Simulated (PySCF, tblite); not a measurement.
# C₂H₄ClF: bond homolysis, part 4 of 4

tblite 0.8.0 and PySCF 2.14.0. Atoms count from 0. Earlier steps stand in the parts before.

### 31 Bond homolysis: PBE0-D3(BJ)/def2-TZVP

This step combines the energies above: geometries from PBE0-D3(BJ)/def2-SVP, zero-point and thermal terms from PBE0-D3(BJ)/def2-SVP.

The job: settings as JSON, then the geometry in Å.

```
{"job": {"kind": "bd", "cap": 8, "geom": {"xc": "PBE0", "basis": "def2-SVP", "d3": "d3bj", "grid": 1}, "hess": 1, "level": {"xc": "PBE0", "basis": "def2-TZVP", "d3": "d3bj"}}, "charge": 0, "multiplicity": 1}
F     -1.496298    -0.988281     0.251272
C     -0.758143     0.151412     0.072848
C      0.697378    -0.230818    -0.071721
Cl     1.680993     1.234312    -0.298617
H     -1.108973     0.676732    -0.830676
H     -0.896264     0.815505     0.942024
H      0.845105    -0.884321    -0.942008
H      1.053732    -0.751388     0.827329
```

Output (the driver's rows laid out field by field):

```text
homolysis bond by bond, PBE0-D3(BJ)/def2-TZVP // PBE0-D3(BJ)/def2-SVP

row 1
  atoms                   2 6
  elements                C H
  length                  1.0983
  fragments               formula C2H3ClF, charge 0, multiplicity 2, smiles FC[CH]Cl, kept yes, pieces 1, point_group C1, largest_spin C 0.906; formula H, charge 0, multiplicity 2, smiles [H], kept yes, pieces 1
  electronic              424.74
  zero_kelvin             386.41
  enthalpy                393.35
  free_energy             356.37

row 2
  atoms                   2 3
  elements                C Cl
  length                  1.7792
  fragments               formula C2H4F, charge 0, multiplicity 2, smiles [CH2]CF, kept yes, pieces 1, point_group C1, largest_spin C 1.015; formula Cl, charge 0, multiplicity 2, smiles [Cl], kept yes, pieces 1
  electronic              363.07
  zero_kelvin             344.18
  enthalpy                349.25
  free_energy             305.48

row 3
  atoms                   1 2
  elements                C C
  length                  1.5118
  fragments               formula CH2F, charge 0, multiplicity 2, smiles [CH2]F, kept yes, pieces 1, point_group Cs, largest_spin C 0.956; formula CH2Cl, charge 0, multiplicity 2, smiles [CH2]Cl, kept yes, pieces 1, point_group C2v, largest_spin C 0.959
  electronic              385.48
  zero_kelvin             352.74
  enthalpy                360.46
  free_energy             304.08

row 4
  atoms                   0 1
  elements                F C
  length                  1.3695
  fragments               formula F, charge 0, multiplicity 2, smiles [F], kept yes, pieces 1; formula C2H4Cl, charge 0, multiplicity 2, smiles [CH2]CCl, kept yes, pieces 1, point_group C1, largest_spin C 0.968
  electronic              466.44
  zero_kelvin             445.61
  enthalpy                450.94
  free_energy             406.48

row 5
  atoms                   1 4
  elements                C H
  length                  1.1025
  fragments               formula C2H3ClF, charge 0, multiplicity 2, smiles F[CH]CCl, kept yes, pieces 1, point_group C1, largest_spin C 0.837; formula H, charge 0, multiplicity 2, smiles [H], kept yes, pieces 1
  electronic              419.16
  zero_kelvin             381.83
  enthalpy                388.31
  free_energy             351.8
```

It took 14 min on 1 thread of Intel Xeon at 2.70GHz, shared host; peak memory 0.56 GiB.

Some single points behind these values are not shown above.

Dissociation energies (kJ/mol, gas phase, 298 K for the thermal columns):

```tsv
bond	fragments	electronic	enthalpy	free energy
C2–H6	FC[CH]Cl + [H]	424.7	393.4	356.4
C2–Cl3	[CH2]CF + [Cl]	363.1	349.2	305.5
C1–C2	[CH2]F + [CH2]Cl	385.5	360.5	304.1
F0–C1	[F] + [CH2]CCl	466.4	450.9	406.5
C1–H4	F[CH]CCl + [H]	419.2	388.3	351.8
```

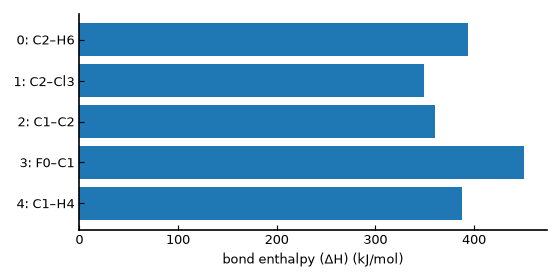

Dissociation energies, as enthalpies.

### 32 Spectra of the species

The job: settings as JSON, then the geometry in Å.

```
{"job": {"kind": "bd", "cap": 8, "geom": {"xc": "PBE0", "basis": "def2-SVP", "d3": "d3bj", "grid": 1}, "hess": 1, "level": {"xc": "PBE0", "basis": "def2-TZVP", "d3": "d3bj"}, "spectra": true}, "charge": 0, "multiplicity": 1}
F     -1.496298    -0.988281     0.251272
C     -0.758143     0.151412     0.072848
C      0.697378    -0.230818    -0.071721
Cl     1.680993     1.234312    -0.298617
H     -1.108973     0.676732    -0.830676
H     -0.896264     0.815505     0.942024
H      0.845105    -0.884321    -0.942008
H      1.053732    -0.751388     0.827329
```

Log:

```text
epr [CH2]CF +0: UKS B3LYP, pcH-1 on C F H, non-relativistic, mean-field spin-orbit, GIAO
```

This step only lists the spectra that were run on the species above.

### 33 Single point (C₂H₄ClF): M06-2X/def2-SVP

Geometry: PBE0-D3(BJ)/def2-SVP.

The job: settings as JSON, then the geometry in Å.

```
{"job": {"kind": "sp", "xc": "M06-2X", "basis": "def2-SVP", "grid": 0}, "charge": 0, "multiplicity": 1}
F     -1.496298    -0.988281     0.251272
C     -0.758143     0.151412     0.072848
C      0.697378    -0.230818    -0.071721
Cl     1.680993     1.234312    -0.298617
H     -1.108973     0.676732    -0.830676
H     -0.896264     0.815505     0.942024
H      0.845105    -0.884321    -0.942008
H      1.053732    -0.751388     0.827329
```

Log:

```text
final grid: 7368 points
cycle   1  E = -638.0863737337  dE =  3.305e-01  |g| = 4.343e-01  |ddm| = 2.625e+00
cycle   2  E = -638.0883148826  dE = -1.941e-03  |g| = 4.571e-01  |ddm| = 7.264e-01
cycle   3  E = -638.1260066808  dE = -3.769e-02  |g| = 3.788e-02  |ddm| = 3.556e-01
cycle   4  E = -638.1262693264  dE = -2.626e-04  |g| = 1.236e-02  |ddm| = 3.955e-02
cycle   5  E = -638.1263012848  dE = -3.196e-05  |g| = 4.438e-03  |ddm| = 1.955e-02
cycle   6  E = -638.1263060054  dE = -4.721e-06  |g| = 7.214e-04  |ddm| = 4.918e-03
cycle   7  E = -638.1263061541  dE = -1.487e-07  |g| = 2.461e-04  |ddm| = 1.076e-03
cycle   8  E = -638.1263061725  dE = -1.841e-08  |g| = 5.803e-05  |ddm| = 3.922e-04
cycle   9  E = -638.1263061735  dE = -1.043e-09  |g| = 1.030e-05  |ddm| = 8.863e-05
converged SCF energy = -638.1263061735
```

Wall time 0.89 s (1 thread of Intel Xeon at 2.70GHz, shared host).

It converged, yet the result is unsound: grid level 0 is too coarse.

### 34 Single point (C₂H₃ClF radical, FC[CH]Cl): M06-2X/def2-SVP

Geometry: PBE0-D3(BJ)/def2-SVP.

The job: settings as JSON, then the geometry in Å.

```
{"job": {"kind": "sp", "xc": "M06-2X", "basis": "def2-SVP", "grid": 0}, "charge": 0, "multiplicity": 2}
F     -1.508714    -0.904045     0.354633
C     -0.766515     0.224670     0.145282
C      0.668773    -0.133897     0.037380
Cl     1.751696     1.056553    -0.522053
H     -1.105197     0.731510    -0.777367
H     -0.947424     0.922685     0.989771
H      1.094861    -0.962420     0.607655
```

Log:

```text
final grid: 6744 points
cycle   1  E = -637.4188342256  dE =  4.008e-01  |g| = 3.081e-01  |ddm| = 1.877e+00
cycle   2  E = -637.4228221965  dE = -3.988e-03  |g| = 3.283e-01  |ddm| = 4.928e-01
cycle   3  E = -637.4618984519  dE = -3.908e-02  |g| = 3.088e-02  |ddm| = 2.552e-01
cycle   4  E = -637.4626021162  dE = -7.037e-04  |g| = 1.109e-02  |ddm| = 4.116e-02
cycle   5  E = -637.4627427065  dE = -1.406e-04  |g| = 4.937e-03  |ddm| = 2.188e-02
cycle   6  E = -637.4627710028  dE = -2.830e-05  |g| = 2.201e-03  |ddm| = 8.850e-03
cycle   7  E = -637.4627768858  dE = -5.883e-06  |g| = 7.419e-04  |ddm| = 5.282e-03
cycle   8  E = -637.4627774345  dE = -5.487e-07  |g| = 2.436e-04  |ddm| = 1.314e-03
cycle   9  E = -637.4627774971  dE = -6.260e-08  |g| = 6.350e-05  |ddm| = 5.509e-04
cycle  10  E = -637.4627775011  dE = -4.035e-09  |g| = 2.056e-05  |ddm| = 1.246e-04
converged SCF energy = -637.4627775011
```

Run time: 1.3 s. Hardware: 1 thread of Intel Xeon at 2.70GHz, shared host.

A normal end doesn't make this result sound: grid level 0 is too coarse.

### 35 Single point (H radical): M06-2X/def2-SVP

Geometry: atom.

The job: settings as JSON, then the geometry in Å.

```
{"job": {"kind": "sp", "xc": "M06-2X", "basis": "def2-SVP", "grid": 0}, "charge": 0, "multiplicity": 2}
H      0.000000     0.000000     0.000000
```

Log:

```text
final grid: 624 points
cycle   1  E = -0.4934129915  dE = -9.509e-02  |g| = 3.570e-02  |ddm| = 4.680e-01
cycle   2  E = -0.4953410412  dE = -1.928e-03  |g| = 9.924e-03  |ddm| = 8.415e-02
cycle   3  E = -0.4955303888  dE = -1.893e-04  |g| = 1.541e-03  |ddm| = 3.237e-02
cycle   4  E = -0.4955343361  dE = -3.947e-06  |g| = 6.845e-04  |ddm| = 3.448e-03
cycle   5  E = -0.4955348977  dE = -5.617e-07  |g| = 4.454e-04  |ddm| = 9.664e-04
cycle   6  E = -0.4955350790  dE = -1.813e-07  |g| = 3.336e-04  |ddm| = 4.524e-04
cycle   7  E = -0.4955351607  dE = -8.168e-08  |g| = 2.684e-04  |ddm| = 2.638e-04
cycle   8  E = -0.4955352048  dE = -4.410e-08  |g| = 2.256e-04  |ddm| = 1.735e-04
cycle   9  E = -0.4955352315  dE = -2.668e-08  |g| = 1.952e-04  |ddm| = 1.233e-04
cycle  10  E = -0.4955353101  dE = -7.863e-08  |g| = 1.987e-05  |ddm| = 7.109e-04
cycle  11  E = -0.4955353110  dE = -8.209e-10  |g| = 1.325e-06  |ddm| = 7.529e-05
converged SCF energy = -0.4955353110
```

Run time: 0.04 s. Hardware: 1 thread of Intel Xeon at 2.70GHz, shared host.

It converged, yet the result is unsound: grid level 0 is too coarse.

### 36 Single point (Cl radical): M06-2X/def2-SVP

Geometry: atom.

The job: settings as JSON, then the geometry in Å.

```
{"job": {"kind": "sp", "xc": "M06-2X", "basis": "def2-SVP", "grid": 0}, "charge": 0, "multiplicity": 2}
Cl     0.000000     0.000000     0.000000
```

Log:

```text
final grid: 1624 points
cycle   1  E = -459.8740754641  dE = -1.334e-01  |g| = 5.436e-02  |ddm| = 6.862e-01
cycle   2  E = -459.8756791628  dE = -1.604e-03  |g| = 1.014e-02  |ddm| = 4.930e-02
cycle   3  E = -459.8757497991  dE = -7.064e-05  |g| = 2.769e-03  |ddm| = 1.690e-02
cycle   4  E = -459.8757538487  dE = -4.050e-06  |g| = 4.980e-04  |ddm| = 4.098e-03
cycle   5  E = -459.8757540016  dE = -1.529e-07  |g| = 1.888e-05  |ddm| = 7.973e-04
cycle   6  E = -459.8757540020  dE = -4.129e-10  |g| = 4.677e-06  |ddm| = 3.869e-05
converged SCF energy = -459.8757540020
```

Run time: 0.07 s. Hardware: 1 thread of Intel Xeon at 2.70GHz, shared host.

It converged, yet the result is unsound: grid level 0 is too coarse.

### 37 Bond homolysis: M06-2X/def2-SVP

This step combines the energies above: geometries from PBE0-D3(BJ)/def2-SVP, zero-point and thermal terms from PBE0-D3(BJ)/def2-SVP.

The job: settings as JSON, then the geometry in Å.

```
{"job": {"kind": "bd", "cap": 8, "geom": {"xc": "PBE0", "basis": "def2-SVP", "d3": "d3bj", "grid": 1}, "hess": 1, "level": {"xc": "M06-2X", "basis": "def2-SVP", "grid": 0}}, "charge": 0, "multiplicity": 1}
F     -1.496298    -0.988281     0.251272
C     -0.758143     0.151412     0.072848
C      0.697378    -0.230818    -0.071721
Cl     1.680993     1.234312    -0.298617
H     -1.108973     0.676732    -0.830676
H     -0.896264     0.815505     0.942024
H      0.845105    -0.884321    -0.942008
H      1.053732    -0.751388     0.827329
```

Output (the driver's rows laid out field by field):

```text
homolysis bond by bond, M06-2X/def2-SVP // PBE0-D3(BJ)/def2-SVP

row 1
  atoms                   2 6
  elements                C H
  length                  1.0983
  fragments               formula C2H3ClF, charge 0, multiplicity 2, smiles FC[CH]Cl, kept yes, pieces 1, point_group C1, largest_spin C 0.942; formula H, charge 0, multiplicity 2, smiles [H], kept yes, pieces 1
  electronic              441.07
  zero_kelvin             402.74
  enthalpy                409.68
  free_energy             372.7

row 2
  atoms                   2 3
  elements                C Cl
  length                  1.7792
  fragments               formula C2H4F, charge 0, multiplicity 2, smiles [CH2]CF, kept yes, pieces 1, point_group C1, largest_spin C 1.05; formula Cl, charge 0, multiplicity 2, smiles [Cl], kept yes, pieces 1
  electronic              363.52
  zero_kelvin             344.64
  enthalpy                349.7
  free_energy             305.94
```

It took 3.6 s on 1 thread of Intel Xeon at 2.70GHz, shared host.

Some single points behind these values are not shown above.

What is wrong: the input is at fault (the grid is far too coarse), so its values are no properties of the molecule.

### 38 Outcome

What follows sums up all 4 parts.

| quantity | value |
| --- | --- |
| strongest single infrared mode (GFN2-xTB) | 1036 cm⁻¹, 61 km/mol |
| zero-point energy (GFN2-xTB) | 35.8 kcal/mol |
| point group | Cs |
| rotational constants (main isotopes) | 30.25, 2.41, 2.30 GHz |
| bond enthalpy (ΔH), C2–H6 (PBE0-D3(BJ)/def2-TZVP) | 393.4 kJ/mol |
| bond enthalpy (ΔH), C2–Cl3 (PBE0-D3(BJ)/def2-TZVP) | 349.2 kJ/mol |
| bond enthalpy (ΔH), C1–C2 (PBE0-D3(BJ)/def2-TZVP) | 360.5 kJ/mol |
| bond enthalpy (ΔH), F0–C1 (PBE0-D3(BJ)/def2-TZVP) | 450.9 kJ/mol |
| bond enthalpy (ΔH), C1–H4 (PBE0-D3(BJ)/def2-TZVP) | 388.3 kJ/mol |
| runs | 0 failed, 5 ended on unsound input |

What this shows: All 18 modes are real, so the xTB geometry is a minimum. The strongest single mode, at 1036 cm⁻¹, moves mainly C1 and F0. GFN2-xTB is a fitted tight-binding method: band positions and strengths are rough. Its intensities can rank the bands wrongly. Over 4 steps the energy fell by 0.020 eV; of the close pairs, C1–C2 changed most, 1.521 to 1.512 Å (PBE0/def2-SVP). At PBE0-D3(BJ)/def2-TZVP the bond enthalpy (ΔH) runs from 349.2 kJ/mol (C2–Cl3) to 450.9 kJ/mol (F0–C1).
